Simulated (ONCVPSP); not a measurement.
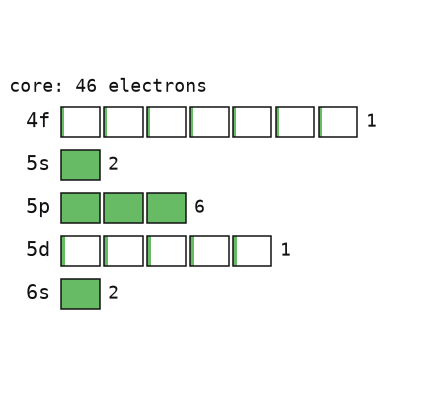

Figure 1. The valence shells of the reference configuration: a box for each of the 2l + 1 orbitals, shaded by the share of the shell that is filled, with the electron count at the right.

# Run report: Ce, pseudopotential generation (part 1 of 2)

- system: cerium (Ce, Z = 58), core [Kr] 4d10, reference valence 4f1 5s2 5p6 5d1 6s2, valence charge 12.
- method: ONCV potential, revPBE, scalar-relativistic, made with ONCVPSP 4.0.1

The input:
```
# ATOM AND REFERENCE CONFIGURATION
# atsym  z   nc   nv     iexc    psfile
  Ce 58.00    9    5  -102130      upf
#
#   n    l    f
    1    0    2.00
    2    0    2.00
    2    1    6.00
    3    0    2.00
    3    1    6.00
    3    2   10.00
    4    0    2.00
    4    1    6.00
    4    2   10.00
    4    3    1.00
    5    0    2.00
    5    1    6.00
    5    2    1.00
    6    0    2.00
#
# PSEUDOPOTENTIAL AND OPTIMIZATION
# lmax
    3
#
#   l,   rc,      ep,       ncon, nbas, qcut
    0    2.35    0.00    4    8    5.50
    1    3.00    0.00    4    9    5.50
    2    3.85    0.00    4    9    3.50
    3    1.05    0.00    4    8   13.30
#
# LOCAL POTENTIAL
# lloc, lpopt,  rc(5),   dvloc0
    4    5    1.00    2.00
#
# VANDERBILT-KLEINMAN-BYLANDER PROJECTORs
# l, nproj, debl
    0    3    0.80
    1    2    3.20
    2    3    1.30
    3    2    2.00
#
# MODEL CORE CHARGE
# icmod, fcfact, rcfact
    3    3.75    1.55
#
# LOG DERIVATIVE ANALYSIS
# epsh1, epsh2, depsh
   -3.00    5.00    0.02
#
# OUTPUT GRID
# rlmax, drl
    6.00    0.01
#
# TEST CONFIGURATIONS
# ncnf
    4
# nvcnf
#   n    l    f
    5
    4    3    1.00
    5    0    2.00
    5    1    6.00
    5    2    1.00
    6    0    1.00
#
    5
    4    3    1.00
    5    0    2.00
    5    1    6.00
    5    2    1.00
    6    0    0.00
#
    5
    4    3    1.00
    5    0    2.00
    5    1    6.00
    5    2    0.00
    6    0    0.00
#
    5
    4    3    1.00
    5    0    2.00
    5    1    6.00
    5    2    0.00
    6    0    2.00
#
```

Launched with:
```bash
oncvpsp.x < Ce.dat > Ce.out
```

Log (extracts):
```
ONCVPSP  (Optimized Norm-Conservinng Vanderbilt PSeudopotential)
scalar-relativistic version 4.0.1

#   n    l    f        energy (Ha)
    1    0    2.00    -1.4799893E+03
    2    0    2.00    -2.3696849E+02
    2    1    6.00    -2.1220547E+02
    3    0    2.00    -5.1028992E+01
    3    1    6.00    -4.3155412E+01
    3    2   10.00    -3.1980992E+01
    4    0    2.00    -1.0327063E+01
    4    1    6.00    -7.7574682E+00
    4    2   10.00    -4.0603136E+00
    4    3    1.00    -1.9669254E-01
    5    0    2.00    -1.4912368E+00
    5    1    6.00    -8.5346883E-01
    5    2    1.00    -1.1117813E-01
    6    0    2.00    -1.3605254E-01

Reference configufation results
  iterations    30
  all-electron total energy (Ha)   -8.86072417D+03

Begin loop to  construct optimized pseudo wave functions
and semi-local pseudopoentials for all angular momenta

   Wellstate for l =  0  n =  7
     eigenvalue =   0.6639
     asymptotic potential =   1.1639
     half-point radius =  5.3641

Calculating optimized projector #   1

 for l=   0

    Fraction of norm inside rc  0.939638
    Optimizing pswf for qcut=   5.50 a_B^-1,  ecut=  15.12 Ha
    Residual kinetic energy error=  7.74D-07 Ha

    Energy error per electron        Cutoff
         Ha          eV             Ha
         0.01000     0.27211        7.54
         0.00100     0.02721       10.14
         0.00010     0.00272       12.00
         0.00001     0.00027       13.51

Calculating optimized projector #   2

 for l=   0

    Fraction of norm inside rc  0.059394
    Optimizing pswf for qcut=   5.50 a_B^-1,  ecut=  15.12 Ha
    Residual kinetic energy error=  9.40D-07 Ha

    Energy error per electron        Cutoff
         Ha          eV             Ha
         0.01000     0.27211        5.61
         0.00100     0.02721        9.08
         0.00010     0.00272       11.45
         0.00001     0.00027       13.36

Calculating optimized projector #   3

 for l=   0

    Fraction of norm inside rc  0.125175
    Optimizing pswf for qcut=   5.50 a_B^-1,  ecut=  15.12 Ha
    Residual kinetic energy error=  4.55D-06 Ha

    Energy error per electron        Cutoff
         Ha          eV             Ha
         0.01000     0.27211        7.70
         0.00100     0.02721       10.60
         0.00010     0.00272       12.80
         0.00001     0.00027       14.51

   Wellstate for l =  1  n =  8
     eigenvalue =   2.3465
     asymptotic potential =   2.8465
     half-point radius =  4.8530

Calculating optimized projector #   1

 for l=   1

    Fraction of norm inside rc  0.962854
    Optimizing pswf for qcut=   5.50 a_B^-1,  ecut=  15.11 Ha
    Residual kinetic energy error=  1.35D-09 Ha

    Energy error per electron        Cutoff
         Ha          eV             Ha
         0.01000     0.27211        4.13
         0.00100     0.02721        5.44
         0.00010     0.00272        6.54
         0.00001     0.00027        7.46

Calculating optimized projector #   2

 for l=   1

    Fraction of norm inside rc  0.193917
    Optimizing pswf for qcut=   5.50 a_B^-1,  ecut=  15.11 Ha
    Residual kinetic energy error=  2.49D-06 Ha

    Energy error per electron        Cutoff
         Ha          eV             Ha
         0.01000     0.27211        5.08
         0.00100     0.02721        6.08
         0.00010     0.00272       12.58
         0.00001     0.00027       14.13

   Wellstate for l =  2  n =  8
     eigenvalue =   1.1888
     asymptotic potential =   1.6888
     half-point radius =  7.6490

   Wellstate for l =  2  n =  9
     eigenvalue =   2.4888
     asymptotic potential =   2.9888
     half-point radius =  6.5275

Calculating optimized projector #   1

 for l=   2

    Fraction of norm inside rc  0.790707
    Optimizing pswf for qcut=   3.50 a_B^-1,  ecut=   6.12 Ha
    Residual kinetic energy error=  1.04D-05 Ha

    Energy error per electron        Cutoff
         Ha          eV             Ha
         0.01000     0.27211        3.47
         0.00100     0.02721        4.58
         0.00010     0.00272        5.33
         0.00001     0.00027        6.20

Calculating optimized projector #   2

 for l=   2

    Fraction of norm inside rc  0.237479
    Optimizing pswf for qcut=   3.50 a_B^-1,  ecut=   6.12 Ha
    Residual kinetic energy error=  2.97D-04 Ha

    Energy error per electron        Cutoff
         Ha          eV             Ha
         0.01000     0.27211        4.50
         0.00100     0.02721        5.53
         0.00010     0.00272        8.83
         0.00001     0.00027       24.63

Calculating optimized projector #   3

 for l=   2

    Fraction of norm inside rc  0.212473
    Optimizing pswf for qcut=   3.50 a_B^-1,  ecut=   6.12 Ha
    Residual kinetic energy error=  4.60D-03 Ha

    Energy error per electron        Cutoff
         Ha          eV             Ha
         0.01000     0.27211        5.65
         0.00100     0.02721        8.34
         0.00010     0.00272       22.03
         0.00001     0.00027       31.65

   Wellstate for l =  3  n =  5
     eigenvalue =   1.8033
     asymptotic potential =   2.3033
     half-point radius =  2.3483

Calculating optimized projector #   1

 for l=   3

    Fraction of norm inside rc  0.571846
    Optimizing pswf for qcut=  13.29 a_B^-1,  ecut=  88.28 Ha
    Residual kinetic energy error=  1.11D-03 Ha

    Energy error per electron        Cutoff
         Ha          eV             Ha
         0.01000     0.27211       76.10
         0.00100     0.02721       89.74
         0.00010     0.00272      233.29
         0.00001     0.00027      312.75

Calculating optimized projector #   2

 for l=   3

    Fraction of norm inside rc  0.145342
    Optimizing pswf for qcut=  13.29 a_B^-1,  ecut=  88.28 Ha
    Residual kinetic energy error=  1.28D-03 Ha

    Energy error per electron        Cutoff
         Ha          eV             Ha
         0.01000     0.27211       76.70
         0.00100     0.02721       89.76
         0.00010     0.00272      166.88
         0.00001     0.00027      262.60

Construct Vanderbilt / Kleinmman-Bylander projectors

B matrix Hermiticity error, ll=   0
   1   2    9.1874E-05
   1   3   -1.9413E-04
   2   3    2.5767E-05

  Orthonormal projector coefficients  1.5605E+01  2.3468E+00  3.4613E-01

B matrix Hermiticity error, ll=   1
   1   2    2.4423E-04

  Orthonormal projector coefficients  9.5794E+00  8.3061E-01

B matrix Hermiticity error, ll=   2
   1   2    4.3317E-05
   1   3   -8.9666E-05
   2   3    5.4396E-05

  Orthonormal projector coefficients  4.2643E+00 -1.1870E+00 -3.2842E-01

B matrix Hermiticity error, ll=   3
   1   2    4.7259E-04

  Orthonormal projector coefficients -1.8610E+01 -6.4058E+00

Model core correction analysis
  based on d2Exc/dn_idn_j

d2excae - all-electron derivatives

   -1.871256D-02   -1.422498D-02   -1.096878D-02   -4.394022D-03
   -1.540474D-03
   -1.422453D-02   -2.704457D-02   -2.343000D-02   -9.073343D-03
   -1.487001D-03
   -1.096843D-02   -2.343004D-02   -2.341581D-02   -1.284619D-02
   -2.316211D-03
   -4.393771D-03   -9.073109D-03   -1.284599D-02   -1.830866D-02
   -1.392454D-02
   -1.540202D-03   -1.486604D-03   -2.315369D-03   -1.392002D-02
   -2.521039D-02

d2excps - pseudofunction derivatives with no core correction

   -8.381870D-02   -3.115397D-02   -2.236285D-02   -4.821279D-03
   -3.187141D-03
   -3.116586D-02   -3.041333D-02   -2.577625D-02   -8.819030D-03
   -1.852955D-03
   -2.237086D-02   -2.577672D-02   -2.411952D-02   -1.244610D-02
   -2.679026D-03
   -4.821721D-03   -8.818634D-03   -1.244556D-02   -1.958840D-02
   -1.414556D-02
   -3.188092D-03   -1.852601D-03   -2.678190D-03   -1.414108D-02
   -2.525929D-02

rms 2nd derivative error    1.428792E-02

rmatch, rhocmatch    1.1587    4.0455

Teter function model core charge with specified parameters

d2excps - pseudofunction derivatives with core correction

   -4.182638D-02   -1.799801D-02   -1.382242D-02   -4.068201D-03
   -1.986019D-03
   -1.799882D-02   -2.171545D-02   -1.943841D-02   -8.001736D-03
   -1.272639D-03
   -1.382295D-02   -1.943837D-02   -1.946701D-02   -1.178230D-02
   -2.286522D-03
   -4.067998D-03   -8.001336D-03   -1.178196D-02   -1.938450D-02
   -1.408129D-02
   -1.985842D-03   -1.272216D-03   -2.285674D-03   -1.407666D-02
   -2.517509D-02

rms 2nd derivative error    5.143352E-03

Pseudoatom total energy  -39.427101

Diagnostic tests using Vanderbilt-Kleinman-Bylander pseudopotentials
  1 or more projectors used as specified by nproj input data

   l    rcore       rmatch      e in        delta e   norm test  slope test

   0   2.3611069   2.4327953  -1.4912368   0.0000006   1.0001084   1.0001046
   0   2.3611069   2.4327953  -0.1360525   0.0000013   1.0000240   1.0000196
   0   2.3611069   2.4327953   0.6639475   0.0000133   1.0001644   1.0001644

   1   3.0173999   3.1090147  -0.8534688   0.0000000   1.0000347   1.0000321
   1   3.0173999   3.1090147   2.3465312   0.0000057   1.0000502   1.0000502

   2   3.8561159   3.9731959  -0.1111781  -0.0000002   0.9999970   0.9999984
   2   3.8561159   3.9731959   1.1888219   0.0000016   1.0001903   1.0001903
   2   3.8561159   3.9731959   2.4888219   0.0000274   1.0001799   1.0001799

   3   1.0529028   1.0848712  -0.1966925   0.0000721   1.0002118   1.0001072
   3   1.0529028   1.0848712   1.8033075  -0.0000133   1.0005164   1.0005164

 Testing for bound ghosts
   n   l    E NL Schr. Eq   E Basis Diag.   E Cutoff

       0                       -6.075726     62.93  WARNING - GHOST(-)
   1   0       -1.491236       -1.491233     62.93
   2   0       -0.136051       -0.111231     62.93

   2   1       -0.853469       -0.853462     43.67

   3   2       -0.111178       -0.111091     37.30

   4   3       -0.196620       -0.177663    350.08

 Testing for highly-localized positive-energy ghosts
       l    <radius>/rc     E Basis Diag.   E Cutoff

       1        0.277566        1.069594     43.67  WARNING - GHOST(+)

       2        0.224062        1.599469     37.30  WARNING - GHOST(+)

Test configuration 0

   n   l     f        eae           eps        diff
   1   0  2.0000-1479.98926739
   2   0  2.0000 -236.96849399
   2   1  6.0000 -212.20546750
   3   0  2.0000  -51.02899248
   3   1  6.0000  -43.15541193
   3   2 10.0000  -31.98099209
   4   0  2.0000  -10.32706331
   4   1  6.0000   -7.75746823
   4   2 10.0000   -4.06031356
   4   3  1.0000   -0.19669254   -0.19662048    7.21D-05
   5   0  2.0000   -1.49123680   -1.49123622    5.78D-07
   5   1  6.0000   -0.85346883   -0.85346883    0.00D+00
   5   2  1.0000   -0.11117813   -0.11117836   -2.31D-07
   6   0  2.0000   -0.13605254   -0.13605127    1.28D-06

    Total energies and differences
      AE_ref= -8.86072417D+03  AE_tst= -8.86072417D+03  dif=  0.00D+00
      PS_ref= -3.94271008D+01  PS_tst= -3.94271008D+01  dif=  6.32D-13
      PSP excitation error= -6.32D-13

Test configuration 1

   n   l     f        eae           eps        diff
   1   0  2.0000-1480.20718035
   2   0  2.0000 -237.18547582
   2   1  6.0000 -212.42249924
   3   0  2.0000  -51.24582680
   3   1  6.0000  -43.37225034
   3   2 10.0000  -32.19781087
   4   0  2.0000  -10.54376504
   4   1  6.0000   -7.97413397
   4   2 10.0000   -4.27685793
   4   3  1.0000   -0.41260160   -0.41378823   -1.19D-03
   5   0  2.0000   -1.70725915   -1.70785068   -5.92D-04
   5   1  6.0000   -1.06912198   -1.06945345   -3.31D-04
   5   2  1.0000   -0.31245173   -0.31248677   -3.50D-05
   6   0  1.0000   -0.30807975   -0.30815887   -7.91D-05

    Total energies and differences
      AE_ref= -8.86072417D+03  AE_tst= -8.86050368D+03  dif=  2.20D-01
      PS_ref= -3.94271008D+01  PS_tst= -3.92065544D+01  dif=  2.21D-01
      PSP excitation error= -6.29D-05

Test configuration 2

   n   l     f        eae           eps        diff
   1   0  2.0000-1480.46389143
   2   0  2.0000 -237.44093066
   2   1  6.0000 -212.67802000
   3   0  2.0000  -51.50087299
   3   1  6.0000  -43.62730321
   3   2 10.0000  -32.45287205
   4   0  2.0000  -10.79839395
   4   1  6.0000   -8.22869055
   4   2 10.0000   -4.53120736
   4   3  1.0000   -0.66533143   -0.66819712   -2.87D-03
   5   0  2.0000   -1.95956666   -1.96100182   -1.44D-03
   5   1  6.0000   -1.31932843   -1.32020532   -8.77D-04
   5   2  1.0000   -0.54324170   -0.54312986    1.12D-04

    Total energies and differences
      AE_ref= -8.86072417D+03  AE_tst= -8.86010125D+03  dif=  6.23D-01
      PS_ref= -3.94271008D+01  PS_tst= -3.88037344D+01  dif=  6.23D-01
      PSP excitation error= -4.51D-04

Test configuration 3

   n   l     f        eae           eps        diff
   1   0  2.0000-1480.85809912
   2   0  2.0000 -237.83853650
   2   1  6.0000 -213.07552677
   3   0  2.0000  -51.89541138
   3   1  6.0000  -44.02185993
   3   2 10.0000  -32.84804609
   4   0  2.0000  -11.18993175
   4   1  6.0000   -8.62010295
   4   2 10.0000   -4.92252514
   4   3  1.0000   -1.05025372   -1.04067337    9.58D-03
   5   0  2.0000   -2.33832192   -2.33270484    5.62D-03
   5   1  6.0000   -1.68650202   -1.68241623    4.09D-03

    Total energies and differences
      AE_ref= -8.86072417D+03  AE_tst= -8.85939868D+03  dif=  1.33D+00
      PS_ref= -3.94271008D+01  PS_tst= -3.81036745D+01  dif=  1.32D+00
      PSP excitation error=  2.06D-03

Test configuration 4

   n   l     f        eae           eps        diff
   1   0  2.0000-1480.29259529
   2   0  2.0000 -237.27510828
   2   1  6.0000 -212.51196217
   3   0  2.0000  -51.33373810
   3   1  6.0000  -43.46016757
   3   2 10.0000  -32.28617446
   4   0  2.0000  -10.63050218
   4   1  6.0000   -8.06094865
   4   2 10.0000   -4.36403448
   4   3  1.0000   -0.49700528   -0.48770765    9.30D-03
   5   0  2.0000   -1.78954491   -1.78456218    4.98D-03
   5   1  6.0000   -1.14448042   -1.14113267    3.35D-03
   6   0  2.0000   -0.34360915   -0.34324676    3.62D-04

    Total energies and differences
      AE_ref= -8.86072417D+03  AE_tst= -8.86049026D+03  dif=  2.34D-01
      PS_ref= -3.94271008D+01  PS_tst= -3.91942417D+01  dif=  2.33D-01
      PSP excitation error=  1.05D-03
```

(Continued in part 2.) Outcome of the run: generated, with a ghost state.

The ONCVPSP run behind this needed 5.8 s (wall time) on one thread (processor not recorded).
